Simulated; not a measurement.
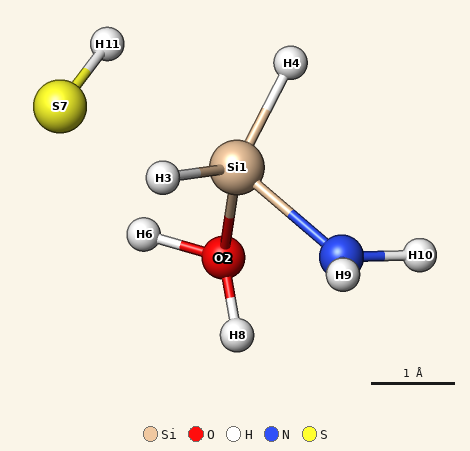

The input geometry (ball-and-stick view, seen at a tilt; atoms are numbered from 1 in the order of the input). Bond lengths as drawn: H–N 1.01 to 1.02 Å, H–O 0.97 to 1.04 Å, H–S 1.35 Å, H–Si 1.48 Å, N–Si 1.76 Å and O–Si 1.88 Å.

# Molecular dynamics, with input and output: SiNH$_{7}$SO (part 1 of 3)

- system: SiNH$_{7}$SO
- method: RKS CAM-B3LYP/def2-SVP

It belongs to a series of runs on one base structure; here: dynamics from the highest image of the converged band. Figures and captions count atoms from 1; the log counts them from 0 in places.

Input
```yaml
crystal:
  periodic: [false, false, false]
  atoms:
    - { symbol: Si, position_ang: [-0.296659, -0.319948, -0.371433] }
    - { symbol: O, position_ang: [0.5773, 0.810146, 0.850782] }
    - { symbol: H, position_ang: [0.247672, -0.625966, -1.715388] }
    - { symbol: H, position_ang: [-1.740771, -0.304405, -0.055023] }
    - { symbol: "N", position_ang: [0.414994, -1.698057, 0.463718] }
    - { symbol: H, position_ang: [0.571372, 1.675227, 0.275276] }
    - { symbol: S, position_ang: [-0.499151, 2.046511, -1.30565] }
    - { symbol: H, position_ang: [1.438099, 0.452026, 1.128711] }
    - { symbol: H, position_ang: [0.742132, -2.47364, -0.102623] }
    - { symbol: H, position_ang: [0.056455, -2.035273, 1.352556] }
    - { symbol: H, position_ang: [-1.511546, 2.473481, -0.521024] }
basis:
  gaussian: { orbitals: def2-SVP }
hamiltonian:
  xc: cam_b3lyp
md:
  timestep: 0.5
  n_steps: 200
  ensemble: nve
  temperature: 100.0
  initial_velocities: maxwell_boltzmann
  seed: 9698
```

Machine: 4 threads of Arm Neoverse N1, 16 GiB of memory available, shared host.

Launched with:
```bash
dft run input.yaml --threads 4 --pin off --max-ram 5120MiB --backend cpu --events-out ev --progress --plain --runs-dir out
```

What the program printed
```
Engine: dft, aarch64-unknown-linux-gnu
Functional definition: CAM-B3LYP
  parameter alpha = 0.19
  parameter beta = 0.46
  parameter omega = 0.33/bohr
  parameter ac = 0.81
  exchange = (1 - alpha - beta)*b88_x + beta*b88_x_sr(omega) + alpha*exact_x + beta*exact_x_lr(omega)
  correlation = (1 - ac)*vwn5_c + ac*lyp_c
1028 factors; integrals over basis functions are off by at most 5.5e-4 eV
369 factors; integrals over basis functions are off by at most 9.2e-7 eV
mean field evaluation 1: about -22348.4945 eV, gradient 5.8e1 eV
mean field evaluation 2: about -22346.8858 eV, gradient 6.4e1 eV
mean field evaluation 4: about -22354.7774 eV, gradient 1.6e0 eV
mean field evaluation 8: about -22354.7919 eV, gradient 1.6e-1 eV
mean field evaluation 16: about -22354.7920 eV, gradient 2.6e-5 eV
mean field -22354.79197025 eV, -821.5234522845 hartree, gradient 2.6e-5 eV, S^2 0.000000; 0 other end points of the search recorded, 0 dependent functions left out
the calculation of the forces begins
reference -22354.79209136 eV, -821.5234567350 hartree; 26, 26 occupied and 73, 73 virtual orbitals, 1028 factors
md step     0: t =     0.00 fs  T =   100.0 K  F+E_penalty+E_count = -22354.79197025 eV  E_kin = 0.116334 eV  conserved = -22354.67563625 eV  (27 SCF iters)
these checks for a lower state are left out or cut short: starts, cluster_reference, orbital_swaps, neighbouring_geometries, increment
1028 factors; integrals over basis functions are off by at most 5.5e-4 eV
369 factors; integrals over basis functions are off by at most 9.3e-7 eV
mean field -22354.78956285 eV, -821.5233638143 hartree, gradient 6.3e-5 eV, S^2 0.000000; 0 other end points of the search recorded, 0 dependent functions left out
the calculation of the forces begins
reference -22354.78968389 eV, -821.5233682624 hartree; 26, 26 occupied and 73, 73 virtual orbitals, 1028 factors
md step     1: t =     0.50 fs  T =    98.0 K  F+E_penalty+E_count = -22354.78956285 eV  E_kin = 0.113971 eV  conserved = -22354.67559209 eV  (27 SCF iters)
[... from here on the SCF iterations and repeated set-up lines of each step are left out, up to the last step ...]
md step     2: t =     1.00 fs  T =    92.0 K  F+E_penalty+E_count = -22354.78248369 eV  E_kin = 0.107036 eV  conserved = -22354.67544754 eV  (27 SCF iters)
md step     3: t =     1.50 fs  T =    84.0 K  F+E_penalty+E_count = -22354.77301531 eV  E_kin = 0.097756 eV  conserved = -22354.67525976 eV  (27 SCF iters)
md step     4: t =     2.00 fs  T =    76.5 K  F+E_penalty+E_count = -22354.76408542 eV  E_kin = 0.088974 eV  conserved = -22354.67511136 eV  (25 SCF iters)
md step     5: t =     2.50 fs  T =    71.3 K  F+E_penalty+E_count = -22354.75800169 eV  E_kin = 0.082936 eV  conserved = -22354.67506618 eV  (25 SCF iters)
md step     6: t =     3.00 fs  T =    69.1 K  F+E_penalty+E_count = -22354.75548088 eV  E_kin = 0.080348 eV  conserved = -22354.67513261 eV  (25 SCF iters)
md step     7: t =     3.50 fs  T =    69.0 K  F+E_penalty+E_count = -22354.75551652 eV  E_kin = 0.080254 eV  conserved = -22354.67526207 eV  (25 SCF iters)
md step     8: t =     4.00 fs  T =    69.4 K  F+E_penalty+E_count = -22354.75610974 eV  E_kin = 0.080727 eV  conserved = -22354.67538267 eV  (25 SCF iters)
md step     9: t =     4.50 fs  T =    68.7 K  F+E_penalty+E_count = -22354.75536878 eV  E_kin = 0.079929 eV  conserved = -22354.67544009 eV  (26 SCF iters)
md step    10: t =     5.00 fs  T =    66.1 K  F+E_penalty+E_count = -22354.75236054 eV  E_kin = 0.076942 eV  conserved = -22354.67541894 eV  (26 SCF iters)
md step    11: t =     5.50 fs  T =    61.9 K  F+E_penalty+E_count = -22354.74737141 eV  E_kin = 0.072032 eV  conserved = -22354.67533981 eV  (26 SCF iters)
md step    12: t =     6.00 fs  T =    57.0 K  F+E_penalty+E_count = -22354.74160677 eV  E_kin = 0.066365 eV  conserved = -22354.67524196 eV  (26 SCF iters)
md step    13: t =     6.50 fs  T =    52.8 K  F+E_penalty+E_count = -22354.73658306 eV  E_kin = 0.061418 eV  conserved = -22354.67516554 eV  (25 SCF iters)
md step    14: t =     7.00 fs  T =    50.2 K  F+E_penalty+E_count = -22354.73349470 eV  E_kin = 0.058356 eV  conserved = -22354.67513841 eV  (26 SCF iters)
md step    15: t =     7.50 fs  T =    49.5 K  F+E_penalty+E_count = -22354.73276640 eV  E_kin = 0.057596 eV  conserved = -22354.67517005 eV  (25 SCF iters)
md step    16: t =     8.00 fs  T =    50.4 K  F+E_penalty+E_count = -22354.73390344 eV  E_kin = 0.058655 eV  conserved = -22354.67524855 eV  (26 SCF iters)
md step    17: t =     8.50 fs  T =    51.9 K  F+E_penalty+E_count = -22354.73568073 eV  E_kin = 0.060337 eV  conserved = -22354.67534377 eV  (26 SCF iters)
md step    18: t =     9.00 fs  T =    52.6 K  F+E_penalty+E_count = -22354.73662780 eV  E_kin = 0.061213 eV  conserved = -22354.67541439 eV  (26 SCF iters)
md step    19: t =     9.50 fs  T =    51.8 K  F+E_penalty+E_count = -22354.73567755 eV  E_kin = 0.060255 eV  conserved = -22354.67542300 eV  (25 SCF iters)
md step    20: t =    10.00 fs  T =    49.3 K  F+E_penalty+E_count = -22354.73273305 eV  E_kin = 0.057376 eV  conserved = -22354.67535749 eV  (28 SCF iters)
md step    21: t =    10.50 fs  T =    46.1 K  F+E_penalty+E_count = -22354.72884044 eV  E_kin = 0.053597 eV  conserved = -22354.67524365 eV  (25 SCF iters)
md step    22: t =    11.00 fs  T =    43.5 K  F+E_penalty+E_count = -22354.72576820 eV  E_kin = 0.050627 eV  conserved = -22354.67514082 eV  (25 SCF iters)
md step    23: t =    11.50 fs  T =    43.0 K  F+E_penalty+E_count = -22354.72509215 eV  E_kin = 0.049982 eV  conserved = -22354.67511059 eV  (25 SCF iters)
md step    24: t =    12.00 fs  T =    44.8 K  F+E_penalty+E_count = -22354.72726267 eV  E_kin = 0.052086 eV  conserved = -22354.67517695 eV  (25 SCF iters)
md step    25: t =    12.50 fs  T =    48.1 K  F+E_penalty+E_count = -22354.73124335 eV  E_kin = 0.055934 eV  conserved = -22354.67530929 eV  (25 SCF iters)
md step    26: t =    13.00 fs  T =    51.2 K  F+E_penalty+E_count = -22354.73497924 eV  E_kin = 0.059539 eV  conserved = -22354.67544043 eV  (25 SCF iters)
md step    27: t =    13.50 fs  T =    52.4 K  F+E_penalty+E_count = -22354.73641495 eV  E_kin = 0.060907 eV  conserved = -22354.67550822 eV  (25 SCF iters)
md step    28: t =    14.00 fs  T =    50.7 K  F+E_penalty+E_count = -22354.73445542 eV  E_kin = 0.058969 eV  conserved = -22354.67548625 eV  (25 SCF iters)
md step    29: t =    14.50 fs  T =    46.4 K  F+E_penalty+E_count = -22354.72939095 eV  E_kin = 0.054001 eV  conserved = -22354.67539017 eV  (26 SCF iters)
md step    30: t =    15.00 fs  T =    40.8 K  F+E_penalty+E_count = -22354.72267881 eV  E_kin = 0.047417 eV  conserved = -22354.67526226 eV  (25 SCF iters)
md step    31: t =    15.50 fs  T =    35.4 K  F+E_penalty+E_count = -22354.71629548 eV  E_kin = 0.041145 eV  conserved = -22354.67515065 eV  (26 SCF iters)
md step    32: t =    16.00 fs  T =    31.7 K  F+E_penalty+E_count = -22354.71197910 eV  E_kin = 0.036886 eV  conserved = -22354.67509288 eV  (26 SCF iters)
md step    33: t =    16.50 fs  T =    30.5 K  F+E_penalty+E_count = -22354.71062913 eV  E_kin = 0.035522 eV  conserved = -22354.67510663 eV  (25 SCF iters)
md step    34: t =    17.00 fs  T =    31.7 K  F+E_penalty+E_count = -22354.71202082 eV  E_kin = 0.036834 eV  conserved = -22354.67518638 eV  (25 SCF iters)
md step    35: t =    17.50 fs  T =    34.0 K  F+E_penalty+E_count = -22354.71489631 eV  E_kin = 0.039592 eV  conserved = -22354.67530398 eV  (26 SCF iters)
md step    36: t =    18.00 fs  T =    36.1 K  F+E_penalty+E_count = -22354.71741684 eV  E_kin = 0.042002 eV  conserved = -22354.67541478 eV  (26 SCF iters)
md step    37: t =    18.50 fs  T =    36.4 K  F+E_penalty+E_count = -22354.71787350 eV  E_kin = 0.042403 eV  conserved = -22354.67547010 eV  (26 SCF iters)
md step    38: t =    19.00 fs  T =    34.4 K  F+E_penalty+E_count = -22354.71544519 eV  E_kin = 0.040008 eV  conserved = -22354.67543728 eV  (26 SCF iters)
md step    39: t =    19.50 fs  T =    30.4 K  F+E_penalty+E_count = -22354.71068886 eV  E_kin = 0.035369 eV  conserved = -22354.67532028 eV  (26 SCF iters)
md step    40: t =    20.00 fs  T =    26.0 K  F+E_penalty+E_count = -22354.70545209 eV  E_kin = 0.030284 eV  conserved = -22354.67516779 eV  (26 SCF iters)
md step    41: t =    20.50 fs  T =    23.3 K  F+E_penalty+E_count = -22354.70210848 eV  E_kin = 0.027054 eV  conserved = -22354.67505408 eV  (25 SCF iters)
md step    42: t =    21.00 fs  T =    23.5 K  F+E_penalty+E_count = -22354.70241398 eV  E_kin = 0.027375 eV  conserved = -22354.67503922 eV  (24 SCF iters)
md step    43: t =    21.50 fs  T =    27.0 K  F+E_penalty+E_count = -22354.70659722 eV  E_kin = 0.031466 eV  conserved = -22354.67513134 eV  (28 SCF iters)
md step    44: t =    22.00 fs  T =    32.6 K  F+E_penalty+E_count = -22354.71323575 eV  E_kin = 0.037953 eV  conserved = -22354.67528236 eV  (25 SCF iters)
md step    45: t =    22.50 fs  T =    38.3 K  F+E_penalty+E_count = -22354.71998424 eV  E_kin = 0.044565 eV  conserved = -22354.67541879 eV  (25 SCF iters)
md step    46: t =    23.00 fs  T =    42.3 K  F+E_penalty+E_count = -22354.72469674 eV  E_kin = 0.049213 eV  conserved = -22354.67548355 eV  (26 SCF iters)
md step    47: t =    23.50 fs  T =    43.7 K  F+E_penalty+E_count = -22354.72632049 eV  E_kin = 0.050861 eV  conserved = -22354.67545952 eV  (26 SCF iters)
md step    48: t =    24.00 fs  T =    42.8 K  F+E_penalty+E_count = -22354.72518600 eV  E_kin = 0.049818 eV  conserved = -22354.67536772 eV  (26 SCF iters)
md step    49: t =    24.50 fs  T =    40.8 K  F+E_penalty+E_count = -22354.72269711 eV  E_kin = 0.047446 eV  conserved = -22354.67525132 eV  (26 SCF iters)
md step    50: t =    25.00 fs  T =    39.1 K  F+E_penalty+E_count = -22354.72066696 eV  E_kin = 0.045511 eV  conserved = -22354.67515550 eV  (26 SCF iters)
md step    51: t =    25.50 fs  T =    39.1 K  F+E_penalty+E_count = -22354.72060347 eV  E_kin = 0.045490 eV  conserved = -22354.67511368 eV  (25 SCF iters)
md step    52: t =    26.00 fs  T =    41.3 K  F+E_penalty+E_count = -22354.72317597 eV  E_kin = 0.048037 eV  conserved = -22354.67513908 eV  (26 SCF iters)
md step    53: t =    26.50 fs  T =    45.4 K  F+E_penalty+E_count = -22354.72800249 eV  E_kin = 0.052781 eV  conserved = -22354.67522193 eV  (26 SCF iters)
md step    54: t =    27.00 fs  T =    50.3 K  F+E_penalty+E_count = -22354.73380791 eV  E_kin = 0.058477 eV  conserved = -22354.67533110 eV  (25 SCF iters)
md step    55: t =    27.50 fs  T =    54.6 K  F+E_penalty+E_count = -22354.73892046 eV  E_kin = 0.063498 eV  conserved = -22354.67542218 eV  (25 SCF iters)
md step    56: t =    28.00 fs  T =    57.2 K  F+E_penalty+E_count = -22354.74196836 eV  E_kin = 0.066515 eV  conserved = -22354.67545340 eV  (25 SCF iters)
md step    57: t =    28.50 fs  T =    57.7 K  F+E_penalty+E_count = -22354.74252034 eV  E_kin = 0.067114 eV  conserved = -22354.67540633 eV  (25 SCF iters)
md step    58: t =    29.00 fs  T =    56.8 K  F+E_penalty+E_count = -22354.74134663 eV  E_kin = 0.066044 eV  conserved = -22354.67530261 eV  (25 SCF iters)
md step    59: t =    29.50 fs  T =    55.8 K  F+E_penalty+E_count = -22354.74006637 eV  E_kin = 0.064866 eV  conserved = -22354.67519987 eV  (26 SCF iters)
md step    60: t =    30.00 fs  T =    56.0 K  F+E_penalty+E_count = -22354.74025946 eV  E_kin = 0.065098 eV  conserved = -22354.67516143 eV  (26 SCF iters)
md step    61: t =    30.50 fs  T =    57.8 K  F+E_penalty+E_count = -22354.74250690 eV  E_kin = 0.067291 eV  conserved = -22354.67521572 eV  (26 SCF iters)
md step    62: t =    31.00 fs  T =    60.7 K  F+E_penalty+E_count = -22354.74596612 eV  E_kin = 0.070631 eV  conserved = -22354.67533535 eV  (25 SCF iters)
md step    63: t =    31.50 fs  T =    63.0 K  F+E_penalty+E_count = -22354.74878702 eV  E_kin = 0.073333 eV  conserved = -22354.67545412 eV  (24 SCF iters)
md step    64: t =    32.00 fs  T =    63.3 K  F+E_penalty+E_count = -22354.74911865 eV  E_kin = 0.073611 eV  conserved = -22354.67550792 eV  (25 SCF iters)
md step    65: t =    32.50 fs  T =    60.7 K  F+E_penalty+E_count = -22354.74609972 eV  E_kin = 0.070632 eV  conserved = -22354.67546778 eV  (25 SCF iters)
md step    66: t =    33.00 fs  T =    55.8 K  F+E_penalty+E_count = -22354.74031726 eV  E_kin = 0.064967 eV  conserved = -22354.67534993 eV  (28 SCF iters)
md step    67: t =    33.50 fs  T =    50.2 K  F+E_penalty+E_count = -22354.73357966 eV  E_kin = 0.058379 eV  conserved = -22354.67520067 eV  (26 SCF iters)
md step    68: t =    34.00 fs  T =    45.7 K  F+E_penalty+E_count = -22354.72820469 eV  E_kin = 0.053130 eV  conserved = -22354.67507481 eV  (26 SCF iters)
md step    69: t =    34.50 fs  T =    44.0 K  F+E_penalty+E_count = -22354.72616036 eV  E_kin = 0.051144 eV  conserved = -22354.67501609 eV  (25 SCF iters)
md step    70: t =    35.00 fs  T =    45.8 K  F+E_penalty+E_count = -22354.72836877 eV  E_kin = 0.053323 eV  conserved = -22354.67504533 eV  (25 SCF iters)
md step    71: t =    35.50 fs  T =    50.9 K  F+E_penalty+E_count = -22354.73437156 eV  E_kin = 0.059216 eV  conserved = -22354.67515564 eV  (25 SCF iters)
md step    72: t =    36.00 fs  T =    57.7 K  F+E_penalty+E_count = -22354.74243985 eV  E_kin = 0.067126 eV  conserved = -22354.67531336 eV  (26 SCF iters)
md step    73: t =    36.50 fs  T =    64.2 K  F+E_penalty+E_count = -22354.75011073 eV  E_kin = 0.074645 eV  conserved = -22354.67546595 eV  (25 SCF iters)
md step    74: t =    37.00 fs  T =    68.3 K  F+E_penalty+E_count = -22354.75502357 eV  E_kin = 0.079468 eV  conserved = -22354.67555594 eV  (25 SCF iters)
md step    75: t =    37.50 fs  T =    69.0 K  F+E_penalty+E_count = -22354.75581298 eV  E_kin = 0.080269 eV  conserved = -22354.67554391 eV  (27 SCF iters)
md step    76: t =    38.00 fs  T =    66.4 K  F+E_penalty+E_count = -22354.75270561 eV  E_kin = 0.077275 eV  conserved = -22354.67543055 eV  (25 SCF iters)
md step    77: t =    38.50 fs  T =    62.1 K  F+E_penalty+E_count = -22354.74748512 eV  E_kin = 0.072220 eV  conserved = -22354.67526512 eV  (25 SCF iters)
md step    78: t =    39.00 fs  T =    58.1 K  F+E_penalty+E_count = -22354.74271928 eV  E_kin = 0.067593 eV  conserved = -22354.67512590 eV  (26 SCF iters)
md step    79: t =    39.50 fs  T =    56.3 K  F+E_penalty+E_count = -22354.74055817 eV  E_kin = 0.065480 eV  conserved = -22354.67507857 eV  (26 SCF iters)
md step    80: t =    40.00 fs  T =    57.2 K  F+E_penalty+E_count = -22354.74173659 eV  E_kin = 0.066598 eV  conserved = -22354.67513811 eV  (26 SCF iters)
md step    81: t =    40.50 fs  T =    60.2 K  F+E_penalty+E_count = -22354.74534265 eV  E_kin = 0.070079 eV  conserved = -22354.67526353 eV  (26 SCF iters)
md step    82: t =    41.00 fs  T =    63.6 K  F+E_penalty+E_count = -22354.74943317 eV  E_kin = 0.074046 eV  conserved = -22354.67538745 eV  (25 SCF iters)
md step    83: t =    41.50 fs  T =    65.9 K  F+E_penalty+E_count = -22354.75206257 eV  E_kin = 0.076607 eV  conserved = -22354.67545516 eV  (27 SCF iters)
md step    84: t =    42.00 fs  T =    65.9 K  F+E_penalty+E_count = -22354.75213688 eV  E_kin = 0.076689 eV  conserved = -22354.67544755 eV  (27 SCF iters)
md step    85: t =    42.50 fs  T =    63.9 K  F+E_penalty+E_count = -22354.74973205 eV  E_kin = 0.074352 eV  conserved = -22354.67538039 eV  (27 SCF iters)
md step    86: t =    43.00 fs  T =    60.7 K  F+E_penalty+E_count = -22354.74586681 eV  E_kin = 0.070577 eV  conserved = -22354.67528955 eV  (25 SCF iters)
md step    87: t =    43.50 fs  T =    57.4 K  F+E_penalty+E_count = -22354.74194852 eV  E_kin = 0.066735 eV  conserved = -22354.67521355 eV  (26 SCF iters)
```

The CAM-B3LYP/def2-SVP dynamics run behind this (11 atoms in its input) took 7.3 min on 4 threads of Arm Neoverse N1. The machine was shared, so the time is rough. The program was a development build.
